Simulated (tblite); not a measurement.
Geometry relaxation of Si₃H₇SClO₂ (part 1 of 2)

The run: geometry relaxation of Si₃H₇SClO₂, SMILES O[Si](Cl)(O[SiH3])S[SiH3]. Method and program: GFN2-xTB geometry optimisation, gas phase (tblite 0.8.0).

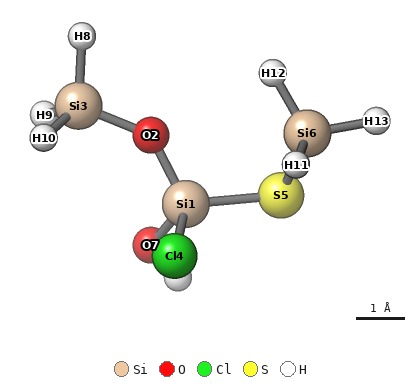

Fig. 1: The input geometry (ball-and-stick view, seen at a tilt; atoms are numbered from 1 in the order of the input). Bond lengths as drawn: Cl–Si 2.05 Å, H–O 0.96 Å, H–Si 1.47 to 1.50 Å, O–Si 1.64 to 1.66 Å and S–Si 2.09 to 2.13 Å.

The input:
```
{"job": {"kind": "relax", "xc": "GFN2-xTB", "basis": "xTB"}, "charge": 0, "multiplicity": 1}
Si     0.239158     0.782930     0.574043
O     -0.826638    -0.353458     0.064437
Si    -2.466078    -0.595886    -0.009024
Cl     0.081561     2.429493    -0.631393
S      2.200403     0.063653     0.674143
Si     2.272988    -0.694392    -1.313673
O     -0.146614     1.301773     2.099649
H     -2.764862    -1.857142    -0.762955
H     -2.994676    -0.733005     1.373933
H     -3.138454     0.530479    -0.670227
H      2.052727     0.408263    -2.278423
H      1.281344    -1.759951    -1.522815
H      3.634044    -1.237633    -1.549300
H      0.599750     1.692190     2.570519
```

The first line tells a small driver script what to run in tblite; the rest is the geometry in Å.

Launched with:
```bash
OMP_NUM_THREADS=1 python <driver script> task.json out
```

Output:
```
step      E/eV     max force
  0    -678.51388    1.751
  1    -678.60975    0.700
  2    -678.65380    0.508
  3    -678.67426    0.524
  4    -678.70528    0.384
  5    -678.72430    0.357
  6    -678.74311    0.316
  7    -678.75376    0.303
  8    -678.76163    0.240
  9    -678.76635    0.177
 10    -678.77031    0.171
 11    -678.77506    0.205
 12    -678.78129    0.279
 13    -678.78735    0.258
 14    -678.79098    0.138
 15    -678.79240    0.086
 16    -678.79324    0.086
 17    -678.79419    0.098
 18    -678.79523    0.110
 19    -678.79629    0.116
 20    -678.79719    0.115
 21    -678.79777    0.078
 22    -678.79808    0.054
 23    -678.79833    0.048
 24    -678.79867    0.075
 25    -678.79918    0.100
 26    -678.79972    0.086
 27    -678.80009    0.054
 28    -678.80030    0.056
 29    -678.80052    0.060
 30    -678.80086    0.089
 31    -678.80128    0.085
 32    -678.80161    0.041
 33    -678.80181    0.037
 34    -678.80201    0.055
 35    -678.80237    0.099
 36    -678.80298    0.133
 37    -678.80381    0.124
 38    -678.80455    0.062
 39    -678.80500    0.044
 40    -678.80529    0.050
 41    -678.80559    0.063
 42    -678.80593    0.047
 43    -678.80623    0.048
 44    -678.80646    0.038
 45    -678.80664    0.035
 46    -678.80678    0.029
 47    -678.80690    0.025
 48    -678.80703    0.033
 49    -678.80719    0.046
 50    -678.80738    0.045
 51    -678.80756    0.030
 52    -678.80769    0.026
 53    -678.80780    0.033
 54    -678.80795    0.046
 55    -678.80821    0.052
 56    -678.80865    0.068
 57    -678.80923    0.062
 58    -678.80963    0.041
 59    -678.80962    0.054
 60    -678.81010    0.044
 61    -678.81037    0.042
 62    -678.81099    0.041
 63    -678.81115    0.031
 64    -678.81127    0.033
 65    -678.81148    0.034
 66    -678.81162    0.043
 67    -678.81187    0.037
 68    -678.81196    0.020
 69    -678.81200    0.015
 70    -678.81202    0.014
 71    -678.81206    0.023
 72    -678.81211    0.028
 73    -678.81217    0.025
 74    -678.81220    0.013
 75    -678.81221    0.013
 76    -678.81223    0.011
 77    -678.81225    0.017
 78    -678.81228    0.018
 79    -678.81231    0.015
 80    -678.81233    0.010
 81    -678.81235    0.008
 82    -678.81236    0.011
 83    -678.81237    0.011
 84    -678.81240    0.012
 85    -678.81242    0.012
 86    -678.81245    0.012
 87    -678.81247    0.013
 88    -678.81250    0.011
 89    -678.81253    0.011
 90    -678.81255    0.014
 91    -678.81258    0.016
 92    -678.81261    0.012
 93    -678.81263    0.013
 94    -678.81264    0.013
 95    -678.81267    0.017
 96    -678.81272    0.026
 97    -678.81281    0.030
 98    -678.81291    0.028
 99    -678.81299    0.021
100    -678.81302    0.014
101    -678.81305    0.014
102    -678.81307    0.013
103    -678.81310    0.020
104    -678.81313    0.013
105    -678.81315    0.008
106    -678.81316    0.008
```

Trajectory as extended XYZ (Å, eV, eV/Å), 28 frames, from step=0 to step=106:
```
14
Properties=species:S:1:pos:R:3:forces:R:3 step=0 energy=-678.51388
Si    0.2392    0.7829    0.5740   -1.5780   0.5060   0.5680
O    -0.8266   -0.3535    0.0644    0.0860   0.6190   0.2270
Si   -2.4661   -0.5959   -0.0090   -0.4530  -0.3800   0.2570
Cl    0.0816    2.4295   -0.6314   -0.0030  -0.4370   0.1630
S     2.2004    0.0637    0.6741    0.5270  -0.3060   0.0680
Si    2.2730   -0.6944   -1.3137    0.4390  -0.3840  -1.2090
O    -0.1466    1.3018    2.0996    0.6060  -0.2600  -0.8560
H    -2.7649   -1.8571   -0.7630    0.5430   0.5250   0.2530
H    -2.9947   -0.7330    1.3739    0.3280   0.0790  -0.3720
H    -3.1385    0.5305   -0.6702    0.2750  -0.0380   0.0300
H     2.0527    0.4083   -2.2784   -0.0010  -0.2420   0.3620
H     1.2813   -1.7600   -1.5228    0.1230   0.2210   0.1690
H     3.6340   -1.2376   -1.5493   -0.4400   0.2310   0.3320
H     0.5998    1.6922    2.5705   -0.4510  -0.1340   0.0080
14
Properties=species:S:1:pos:R:3:forces:R:3 step=4 energy=-678.70528
Si    0.1871    0.7997    0.5758    0.3150  -0.1780   0.0890
O    -0.8693   -0.3110    0.0819    0.0310   0.0800   0.0370
Si   -2.4857   -0.6034    0.0065   -0.0730   0.2030   0.0200
Cl    0.0758    2.3943   -0.6266   -0.0710   0.1070  -0.2040
S     2.1979    0.0338    0.6359   -0.3020  -0.0750  -0.2250
Si    2.2924   -0.7160   -1.3786   -0.0760   0.0190   0.1390
O    -0.1348    1.2889    2.0787   -0.1160  -0.0230   0.1070
H    -2.6982   -1.8212   -0.7479    0.2950  -0.1900  -0.1400
H    -2.9665   -0.7270    1.3624   -0.0360  -0.0120   0.3150
H    -3.1067    0.5267   -0.6665    0.0000   0.1460  -0.0750
H     2.0483    0.4026   -2.2601   -0.0520   0.1800  -0.1770
H     1.2850   -1.7475   -1.5089   -0.1300  -0.1370  -0.0350
H     3.6286   -1.2296   -1.5194    0.2990  -0.0990   0.0620
H     0.5707    1.6870    2.5858   -0.0850  -0.0230   0.0870
14
Properties=species:S:1:pos:R:3:forces:R:3 step=8 energy=-678.76163
Si    0.1940    0.7981    0.5831   -0.1230   0.1680  -0.0460
O    -0.8962   -0.2744    0.0996    0.0520  -0.0700   0.0040
Si   -2.5068   -0.5846    0.0231    0.0630  -0.0070   0.0250
Cl    0.0603    2.3831   -0.6539   -0.0130   0.0060  -0.0240
S     2.1583   -0.0011    0.5890    0.1400  -0.0580   0.1860
Si    2.2971   -0.7315   -1.4176   -0.0130  -0.0310  -0.0880
O    -0.1486    1.2761    2.0856   -0.0330   0.0040   0.0490
H    -2.5976   -1.8202   -0.7558    0.1340   0.0670   0.0490
H    -2.9541   -0.7243    1.4035   -0.0510   0.0120  -0.0190
H    -3.0902    0.5531   -0.6785   -0.0890   0.0210   0.0120
H     2.0394    0.4197   -2.2758    0.0430  -0.1060  -0.0730
H     1.2698   -1.7609   -1.5098    0.0500  -0.0300  -0.1370
H     3.6628   -1.2362   -1.4874   -0.1100   0.0350   0.0010
H     0.5364    1.6803    2.6140   -0.0510  -0.0110   0.0620
14
Properties=species:S:1:pos:R:3:forces:R:3 step=12 energy=-678.78129
Si    0.1877    0.8224    0.5839    0.1610  -0.1510   0.0830
O    -0.8855   -0.2748    0.1078    0.0260   0.1020   0.0320
Si   -2.4990   -0.5724    0.0337    0.0460   0.0470  -0.0150
Cl    0.0508    2.3871   -0.6730    0.0020   0.0070   0.0290
S     2.1583   -0.0228    0.6043   -0.2150   0.0560  -0.1690
Si    2.2896   -0.7385   -1.4294   -0.0550   0.0510   0.2020
O    -0.1642    1.2743    2.0958    0.0130   0.0560  -0.0650
H    -2.5292   -1.8065   -0.7478    0.0340   0.0320   0.0280
H    -2.9648   -0.7194    1.4117   -0.0110   0.0330  -0.0960
H    -3.1068    0.5619   -0.6746    0.0170  -0.1160   0.1060
H     2.0473    0.4010   -2.3051    0.0180  -0.0500  -0.0340
H     1.2757   -1.7765   -1.5496    0.0190  -0.0210  -0.0950
H     3.6537   -1.2331   -1.4792    0.0120  -0.0180  -0.0230
H     0.5113    1.6746    2.6405   -0.0660  -0.0280   0.0170
14
Properties=species:S:1:pos:R:3:forces:R:3 step=16 energy=-678.79324
Si    0.1958    0.8293    0.5908   -0.0290   0.0580  -0.0140
O    -0.8782   -0.2616    0.1175   -0.0090   0.0190  -0.0070
Si   -2.4857   -0.5623    0.0396    0.0130  -0.0460  -0.0080
Cl    0.0457    2.3869   -0.6777    0.0290   0.0050   0.0590
S     2.1382   -0.0317    0.5983    0.0540   0.0120   0.0100
Si    2.2795   -0.7412   -1.4235    0.0160  -0.0450  -0.0710
O    -0.1749    1.2814    2.0945   -0.0200   0.0600   0.0110
H    -2.4756   -1.7929   -0.7386   -0.0160  -0.0550  -0.0280
H    -2.9734   -0.7111    1.4048   -0.0100   0.0130   0.0080
H    -3.1168    0.5548   -0.6584   -0.0100   0.0080   0.0150
H     2.0552    0.3791   -2.3277   -0.0050  -0.0040   0.0070
H     1.2834   -1.7893   -1.5906   -0.0090  -0.0170  -0.0330
H     3.6459   -1.2322   -1.4743    0.0060  -0.0130   0.0150
H     0.4853    1.6681    2.6643   -0.0100   0.0060   0.0350
14
Properties=species:S:1:pos:R:3:forces:R:3 step=20 energy=-678.79719
Si    0.1977    0.8410    0.5968   -0.0020  -0.0330   0.0240
O    -0.8762   -0.2491    0.1191   -0.0150  -0.0180  -0.0030
Si   -2.4786   -0.5718    0.0380   -0.0410   0.0030  -0.0070
Cl    0.0534    2.3945   -0.6632    0.0190   0.1070  -0.0390
S     2.1395   -0.0288    0.5914    0.0030  -0.0230  -0.0520
Si    2.2787   -0.7528   -1.4335   -0.0060   0.0110   0.0300
O    -0.1840    1.3042    2.0943   -0.0020   0.0190   0.0280
H    -2.4635   -1.8051   -0.7433   -0.0030   0.0220   0.0250
H    -2.9793   -0.7044    1.4024    0.0240  -0.0280  -0.0180
H    -3.1222    0.5503   -0.6459    0.0150  -0.0400  -0.0060
H     2.0566    0.3701   -2.3346   -0.0030   0.0010  -0.0030
H     1.2829   -1.8001   -1.6169    0.0070  -0.0020  -0.0010
H     3.6475   -1.2380   -1.4694    0.0040  -0.0240   0.0040
H     0.4723    1.6674    2.6836    0.0000   0.0050   0.0190
14
Properties=species:S:1:pos:R:3:forces:R:3 step=24 energy=-678.79867
Si    0.1962    0.8441    0.5998   -0.0150   0.0600  -0.0420
O    -0.8782   -0.2456    0.1200    0.0030   0.0210   0.0070
Si   -2.4804   -0.5749    0.0372    0.0250   0.0080   0.0110
Cl    0.0604    2.4109   -0.6600    0.0170  -0.0200   0.0490
S     2.1379   -0.0301    0.5831   -0.0240   0.0080   0.0340
Si    2.2789   -0.7561   -1.4363    0.0040  -0.0080  -0.0250
O    -0.1863    1.3135    2.0964    0.0130  -0.0110  -0.0070
H    -2.4604   -1.8074   -0.7414   -0.0030  -0.0100   0.0040
H    -2.9771   -0.7086    1.4008    0.0050  -0.0330   0.0170
H    -3.1228    0.5441   -0.6457   -0.0180   0.0030  -0.0350
H     2.0564    0.3672   -2.3367    0.0040  -0.0040  -0.0080
H     1.2840   -1.8037   -1.6247    0.0080   0.0000   0.0030
H     3.6479   -1.2445   -1.4666   -0.0170  -0.0120  -0.0010
H     0.4682    1.6682    2.6931   -0.0010  -0.0010  -0.0060
14
Properties=species:S:1:pos:R:3:forces:R:3 step=28 energy=-678.80030
Si    0.1931    0.8606    0.5978    0.0180  -0.0050   0.0150
O    -0.8791   -0.2334    0.1228   -0.0180   0.0490  -0.0210
Si   -2.4775   -0.5759    0.0386   -0.0100  -0.0060  -0.0030
Cl    0.0749    2.4352   -0.6459   -0.0080   0.0110   0.0000
S     2.1260   -0.0307    0.5777    0.0260  -0.0120   0.0080
Si    2.2784   -0.7609   -1.4418   -0.0140   0.0040   0.0170
O    -0.1863    1.3234    2.0967   -0.0170  -0.0080   0.0130
H    -2.4545   -1.8117   -0.7360    0.0110  -0.0010   0.0010
H    -2.9725   -0.7247    1.4024    0.0060  -0.0040  -0.0030
H    -3.1288    0.5339   -0.6548   -0.0010  -0.0180   0.0030
H     2.0578    0.3612   -2.3440    0.0110  -0.0010  -0.0090
H     1.2875   -1.8103   -1.6368   -0.0130  -0.0050   0.0050
H     3.6440   -1.2581   -1.4634   -0.0050   0.0020   0.0000
H     0.4617    1.6687    2.7057    0.0140  -0.0050  -0.0260
14
Properties=species:S:1:pos:R:3:forces:R:3 step=32 energy=-678.80161
Si    0.1961    0.8735    0.5997    0.0040  -0.0350   0.0200
O    -0.8866   -0.2054    0.1165    0.0050  -0.0030  -0.0300
Si   -2.4777   -0.5783    0.0394    0.0020  -0.0060  -0.0080
Cl    0.0831    2.4551   -0.6333    0.0100   0.0270  -0.0130
S     2.1247   -0.0350    0.5789   -0.0310   0.0140  -0.0120
Si    2.2737   -0.7638   -1.4421    0.0010  -0.0020   0.0000
O    -0.1910    1.3255    2.1006    0.0300  -0.0070  -0.0010
H    -2.4452   -1.8158   -0.7316    0.0230  -0.0120  -0.0060
H    -2.9661   -0.7395    1.4038    0.0010   0.0110   0.0000
H    -3.1352    0.5206   -0.6627   -0.0330   0.0000   0.0060
H     2.0631    0.3557   -2.3521    0.0050  -0.0160   0.0210
H     1.2855   -1.8159   -1.6420   -0.0150   0.0150   0.0150
H     3.6376   -1.2672   -1.4610   -0.0080   0.0080   0.0020
H     0.4628    1.6676    2.7049    0.0060   0.0060   0.0070
14
Properties=species:S:1:pos:R:3:forces:R:3 step=36 energy=-678.80298
Si    0.1968    0.8818    0.6020   -0.0480   0.0910  -0.0840
O    -0.8940   -0.1783    0.0988   -0.0020  -0.0240  -0.0040
Si   -2.4782   -0.5830    0.0362    0.0010   0.0050  -0.0150
Cl    0.0974    2.4827   -0.6197    0.0150  -0.0550   0.0470
S     2.1156   -0.0356    0.5753    0.0440  -0.0160   0.0190
Si    2.2687   -0.7693   -1.4421   -0.0090  -0.0150   0.0140
O    -0.1857    1.3256    2.1054    0.0010  -0.0130   0.0170
H    -2.4276   -1.8248   -0.7292    0.0200   0.0050   0.0010
H    -2.9579   -0.7513    1.4041    0.0110   0.0180  -0.0210
H    -3.1542    0.5046   -0.6681   -0.0290  -0.0210   0.0200
H     2.0694    0.3466   -2.3537   -0.0120   0.0340  -0.0190
H     1.2769   -1.8163   -1.6413   -0.0310  -0.0040   0.0100
H     3.6297   -1.2754   -1.4572    0.0260  -0.0120   0.0070
H     0.4678    1.6700    2.7085    0.0120   0.0060   0.0080
14
Properties=species:S:1:pos:R:3:forces:R:3 step=40 energy=-678.80529
Si    0.1928    0.9067    0.5976    0.0280  -0.0310   0.0270
O    -0.9066   -0.1306    0.0651    0.0090   0.0000   0.0370
Si   -2.4763   -0.5904    0.0273    0.0150   0.0000  -0.0040
Cl    0.1238    2.5235   -0.5906    0.0070   0.0330  -0.0200
S     2.1045   -0.0384    0.5744   -0.0100   0.0090   0.0050
Si    2.2573   -0.7803   -1.4384    0.0100   0.0090  -0.0130
O    -0.1753    1.3205    2.1147   -0.0160  -0.0040  -0.0150
H    -2.3865   -1.8382   -0.7247    0.0050   0.0100  -0.0090
H    -2.9414   -0.7660    1.3992    0.0190   0.0160  -0.0110
H    -3.1977    0.4708   -0.6714   -0.0220  -0.0190   0.0050
H     2.0796    0.3334   -2.3601   -0.0240   0.0130   0.0040
H     1.2539   -1.8170   -1.6385   -0.0130   0.0060   0.0100
H     3.6179   -1.2905   -1.4492    0.0010  -0.0230   0.0100
H     0.4787    1.6738    2.7135   -0.0100  -0.0190  -0.0250
14
Properties=species:S:1:pos:R:3:forces:R:3 step=44 energy=-678.80646
Si    0.1955    0.9205    0.5970    0.0020   0.0200  -0.0170
O    -0.9135   -0.1001    0.0557    0.0100  -0.0050  -0.0100
Si   -2.4713   -0.5946    0.0209    0.0000   0.0000   0.0060
Cl    0.1436    2.5552   -0.5738    0.0070  -0.0210   0.0080
S     2.0973   -0.0398    0.5728    0.0260  -0.0070  -0.0150
Si    2.2525   -0.7859   -1.4404   -0.0080   0.0030   0.0060
O    -0.1750    1.3178    2.1170   -0.0110   0.0110  -0.0010
H    -2.3592   -1.8437   -0.7245    0.0090  -0.0010  -0.0210
H    -2.9249   -0.7723    1.3942    0.0020   0.0010   0.0290
H    -3.2291    0.4432   -0.6733   -0.0020  -0.0030  -0.0130
H     2.0785    0.3294   -2.3633   -0.0090  -0.0150   0.0190
H     1.2377   -1.8155   -1.6346    0.0190   0.0290   0.0050
H     3.6106   -1.3081   -1.4407   -0.0380  -0.0050  -0.0020
H     0.4820    1.6712    2.7119   -0.0060  -0.0070   0.0060
14
Properties=species:S:1:pos:R:3:forces:R:3 step=48 energy=-678.80703
Si    0.1979    0.9239    0.5953   -0.0010  -0.0250   0.0100
O    -0.9119   -0.0958    0.0527   -0.0040   0.0020  -0.0170
Si   -2.4688   -0.5959    0.0202    0.0010  -0.0050   0.0080
Cl    0.1498    2.5592   -0.5706    0.0060   0.0040  -0.0140
S     2.1008   -0.0393    0.5720   -0.0090   0.0230   0.0230
Si    2.2500   -0.7850   -1.4384   -0.0060   0.0060   0.0060
O    -0.1773    1.3186    2.1154    0.0080   0.0090  -0.0110
H    -2.3511   -1.8433   -0.7296    0.0050   0.0140   0.0000
H    -2.9191   -0.7708    1.3965    0.0120  -0.0030  -0.0010
H    -3.2385    0.4344   -0.6746    0.0200  -0.0090  -0.0020
H     2.0743    0.3281   -2.3603   -0.0050   0.0170  -0.0070
H     1.2344   -1.8097   -1.6316   -0.0250  -0.0140  -0.0020
H     3.6027   -1.3149   -1.4391    0.0070  -0.0130  -0.0070
H     0.4813    1.6678    2.7110   -0.0100  -0.0050   0.0140
```
